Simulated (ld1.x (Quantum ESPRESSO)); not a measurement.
# Cr: generating and testing a PAW potential

Do these settings give a usable potential? It is generated, then checked for transferability, scattering, ghosts and hardness.

Program: ld1.x (Quantum ESPRESSO) 7.5. Reference atom: LDA (PZ), scalar-relativistic, spherical and spin-unpolarised. All values are calculated.

## Step 1: The design

The settings as typed:

```
element                 : chromium (Cr, Z = 24)
type                    : PAW
frozen core             : [Ne]
valence charge          : 14
reference configuration : 3s2 3p6 3d5 4s1 4p0
partial waves           : 3s (bound): rcut 1.22, rcutus 1.58 bohr; 4s (bound): rcut 1.22, rcutus 1.58 bohr; 3p (bound): rcut 1.62, rcutus 1.94 bohr; 4p (bound, empty): rcut 1.62, rcutus 1.94 bohr; 3d (bound): rcut 1.52, rcutus 2.08 bohr; 3d channel at 0.2 Ry: rcut 1.52, rcutus 2.08 bohr; 4f channel at 0.1 Ry: rcut 2.08, rcutus 2.24 bohr; 4f channel at 2.45 Ry: rcut 2.08, rcutus 2.24 bohr
local potential         : all-electron potential smoothed inside 1.42 bohr (lloc = -1)
core correction         : Bessel-smoothed model core inside 0.70 bohr
augmentation charge     : BESSEL, radius 1.18 bohr
```

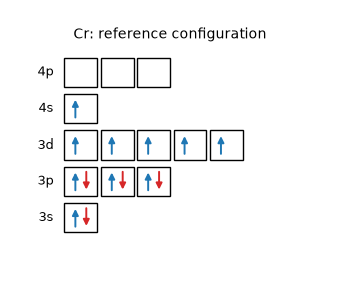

The outer shells as boxes. The arrows follow Hund's rule for the drawing; the calculation itself is spin-unpolarised.

The nodes and maxima of the atom's own shells, from an earlier all-electron run, set the scale for the radii.

All-electron outer shells of the reference configuration (LDA (PZ), scalar-relativistic, ld1.x):

```tsv
shell	level (eV)	outermost node (bohr)	outermost maximum (bohr)
2s	-665.48	0.09	0.24
2p	-560.31	–	0.20
3s	-73.56	0.36	0.78
3p	-45.35	0.33	0.80
4s	-4.20	1.12	2.74
3d	-3.13	–	0.84
4p	-1.08	1.25	3.85
```

## Step 2: The generation run

Input file Cr.in:

```
 &input
   title='Cr', zed=24., rel=1, dft='PZ', iswitch=3,
   config='[Ar] 3d5 4s1 4p0 4f-2',
   nld=4, rlderiv=2.45, eminld=-7.0, emaxld=5.0, deld=0.02
 /
 &inputp
   pseudotype=3, lpaw=.true., tm=.true., lloc=-1, rcloc=1.42,
   nlcc=.true., new_core_ps=.true., rcore=0.70,
   which_augfun='BESSEL', rmatch_augfun=1.18,
   file_pseudopw='Cr.UPF', file_wfcaegen='ae.wfc', file_wfcncgen='nc.wfc', file_beta='beta', file_chi='chi', file_wfcusgen='us.wfc'
 /
8
3S  1  0   2.00   0.00  1.22  1.58  0.0
4S  2  0   1.00   0.00  1.22  1.58  0.0
3P  2  1   6.00   0.00  1.62  1.94  0.0
4P  3  1   0.00   0.00  1.62  1.94  0.0
3D  3  2   5.00   0.00  1.52  2.08  0.0
3D  3  2   0.00   0.20  1.52  2.08  0.0
4F  4  3  -2.00   0.10  2.08  2.24  0.0
4F  4  3  -2.00   2.45  2.08  2.24  0.0
 &test
   configts(1)='3s2 3p6 3d5 4s1 4p0'
 /
```

Started as:

```sh
$ ld1.x < Cr.in > Cr.out
```

Output in Cr.out (without the banner and most projector matrices):

```text
     Program LD1 v.7.5
     --------------------------- All-electron run ----------------------------

     Cr
     scalar relativistic calculation

     atomic number is 24.00
     dft =PZ   lsd =0 sic =0 latt =0  beta=0.20 tr2=1.0E-14
     Exchange-correlation= PZ
                           (   1   1   0   0   0   0   0)
     mesh =1183 r(mesh) =  99.18097 a.u. xmin = -7.00 dx = 0.01250
     1 Ry =  13.60569312 eV, c = 137.03599908

     n l     nl                  e(Ry)          e(Ha)          e(eV)
     1 0     1S 1( 2.00)      -431.1969      -215.5985     -5866.7332
     2 0     2S 1( 2.00)       -48.9119       -24.4560      -665.4807
     2 1     2P 1( 6.00)       -41.1822       -20.5911      -560.3124
     3 0     3S 1( 2.00)        -5.4065        -2.7033       -73.5597
     3 1     3P 1( 6.00)        -3.3330        -1.6665       -45.3484
     3 2     3D 1( 5.00)        -0.2301        -0.1151        -3.1307
     4 0     4S 1( 1.00)        -0.3086        -0.1543        -4.1985
     4 1     4P 1( 0.00)        -0.0795        -0.0398        -1.0823

     final scf error:  9.3E-15 reached in  26 iterations

     Etot =   -2096.955018 Ry,   -1048.477509 Ha,  -28530.526465 eV

     Ekin =    2117.105791 Ry,    1058.552896 Ha,   28804.691704 eV
     Encl =   -5008.495059 Ry,   -2504.247529 Ha,  -68144.046779 eV
     Eh   =     887.467099 Ry,     443.733550 Ha,   12074.605009 eV
     Exc  =     -93.032849 Ry,     -46.516425 Ha,   -1265.776399 eV

     normalization and overlap integrals

     s(1S/1S) =  1.000000  <r> =   0.0637  <r2> =    0.0055  r(max) =   0.0417
     s(2S/2S) =  1.000000  <r> =   0.2939  <r2> =    0.1021  r(max) =   0.2428
     s(2P/2P) =  1.000000  <r> =   0.2602  <r2> =    0.0834  r(max) =   0.1988
     s(3S/3S) =  1.000000  <r> =   0.9036  <r2> =    0.9446  r(max) =   0.7764
     s(3P/3P) =  1.000000  <r> =   0.9672  <r2> =    1.1077  r(max) =   0.7961
     s(3D/3D) =  1.000000  <r> =   1.5117  <r2> =    3.2908  r(max) =   0.8369
     s(4S/4S) =  1.000000  <r> =   3.3938  <r2> =   13.4272  r(max) =   2.7441
     s(4P/4P) =  1.000000  <r> =   5.0376  <r2> =   30.4238  r(max) =   3.8457

     ------------------------ End of All-electron run ------------------------

     --------------------- Generating PAW atomic setup --------------------

      Generating local potential from pseudized AE potential:
      Matching radius rcloc =   1.4200

      Local pseudo, rcloc= 1.415 Estimated cut-off energy=    12.39 Ry

      Computing core charge for nlcc:

       r > 0.70 : true rho core
      Core charge pseudized with two Bessel functions
      Integrated core pseudo-charge :   1.82
      Wfc-us  3S rcutus= 1.564  Estimated cut-off energy=    22.32 Ry
      Wfc-us  4S rcutus= 1.564  Estimated cut-off energy=    45.86 Ry
      Wfc-us  3P rcutus= 1.958  Estimated cut-off energy=    22.62 Ry
      Wfc-us  4P rcutus= 1.958  Estimated cut-off energy=    42.98 Ry
      Wfc-us  3D rcutus= 2.058  Estimated cut-off energy=    27.29 Ry
      Wfc-us  3D rcutus= 2.058  Estimated cut-off energy=    34.37 Ry
      Wfc-us  4F rcutus= 2.219  Estimated cut-off energy=    28.11 Ry
      Wfc-us  4F rcutus= 2.219  Estimated cut-off energy=    30.22 Ry

     Required augmentation: BESSEL   radius:    1.180000
     Suggested rho cutoff for augmentation: 109.61 Ry

     Estimated PAW energy = -243.353102 Ryd

     The PAW screened D coefficients
     2.63722     2.13803     0.00000     0.00000     0.00000     0.00000
     0.00000     0.00000
     2.13803     0.83168     0.00000     0.00000     0.00000     0.00000
     0.00000     0.00000
     0.00000     0.00000    -2.50787     0.27701     0.00000     0.00000
     0.00000     0.00000
     0.00000     0.00000     0.27701    -0.11831     0.00000     0.00000
     0.00000     0.00000
     0.00000     0.00000     0.00000     0.00000    -0.61554    -0.31838
     0.00000     0.00000
     0.00000     0.00000     0.00000     0.00000    -0.31838    -0.15887
     0.00000     0.00000
     0.00000     0.00000     0.00000     0.00000     0.00000     0.00000
    -0.00381    -0.00877
     0.00000     0.00000     0.00000     0.00000     0.00000     0.00000
    -0.00877    -0.00165

     The PAW descreened D coefficients (US)
     2.49730     0.02812     0.00000     0.00000     0.00000     0.00000
     0.00000     0.00000
     0.02812    -0.46911     0.00000     0.00000     0.00000     0.00000
     0.00000     0.00000
     0.00000     0.00000     6.94750    -1.36590     0.00000     0.00000
     0.00000     0.00000
     0.00000     0.00000    -1.36590    -2.06267     0.00000     0.00000
     0.00000     0.00000
     0.00000     0.00000     0.00000     0.00000     6.61987     4.15811
     0.00000     0.00000
     0.00000     0.00000     0.00000     0.00000     4.15811     2.62141
     0.00000     0.00000
     0.00000     0.00000     0.00000     0.00000     0.00000     0.00000
    -0.05625    -0.01713
     0.00000     0.00000     0.00000     0.00000     0.00000     0.00000
    -0.01713     0.07271

     ------------------- End of pseudopotential generation -------------------

     [... the all-electron block is printed once more ...]


     Computing logarithmic derivative in   2.43687
     Computing logarithmic derivative in   2.43687
     Computing the partial wave expansion
     R is outside the sphere for l=    0 j= 0.00
     R is outside the sphere for l=    0 j= 0.00
     R is outside the sphere for l=    1 j= 0.00
     R is outside the sphere for l=    1 j= 0.00
     R is outside the sphere for l=    2 j= 0.00
     R is outside the sphere for l=    2 j= 0.00
     R is outside the sphere for l=    3 j= 0.00
     R is outside the sphere for l=    3 j= 0.00

     ---------------------- Testing the pseudopotential ----------------------

     Cr
     scalar relativistic calculation

     atomic number is 24.00   valence charge is 14.00
     dft = SLA  PZ   NOGX NOGC   lsd =0 sic =0 latt =0  beta=0.20 tr2=1.0E-14
     mesh =1183 r(mesh) =  99.18097 xmin = -7.00 dx = 0.01250

     n l     nl             e AE (Ry)        e PS (Ry)    De AE-PS (Ry)
     1 0     3S   1( 2.00)       -5.40654       -5.40654       -0.00000
     2 1     3P   1( 6.00)       -3.33304       -3.33304       -0.00000
     3 2     3D   1( 5.00)       -0.23010       -0.23011        0.00000
     2 0     4S   1( 1.00)       -0.30859       -0.30859        0.00001
     3 1     4P   1( 0.00)       -0.07955       -0.07955        0.00001

     eps = 3.6E-15  iter = 12

     Etot =   -2096.955018 Ry,   -1048.477509 Ha,  -28530.526465 eV
     Etotps =  -243.353037 Ry,    -121.676518 Ha,   -3310.986738 eV

     Ekin =     200.543587 Ry,     100.271793 Ha,    2728.534502 eV
     Encl =    -498.140043 Ry,    -249.070021 Ha,   -6777.540556 eV
     Ehrt =     147.276340 Ry,      73.638170 Ha,    2003.796685 eV
     Ecxc =     -93.032921 Ry,     -46.516460 Ha,   -1265.777368 eV
     (Ecc =      -3.890789 Ry,      -1.945394 Ha,     -52.936877 eV)

     ---------------------- End of pseudopotential test ----------------------
```

Wall time 9.1 s (1 thread, shared host). This counts the later configuration tests of the new file too.

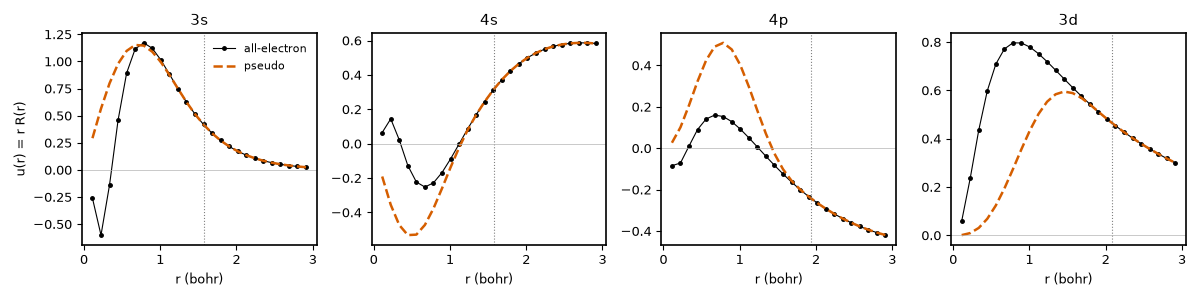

All-electron and pseudo partial waves (3s, 4s, 4p, 3d), with the matching radii dotted. The curves join 26 sampled radii, too few to resolve the innermost nodes.

(Part 1 of 2 ends here.)
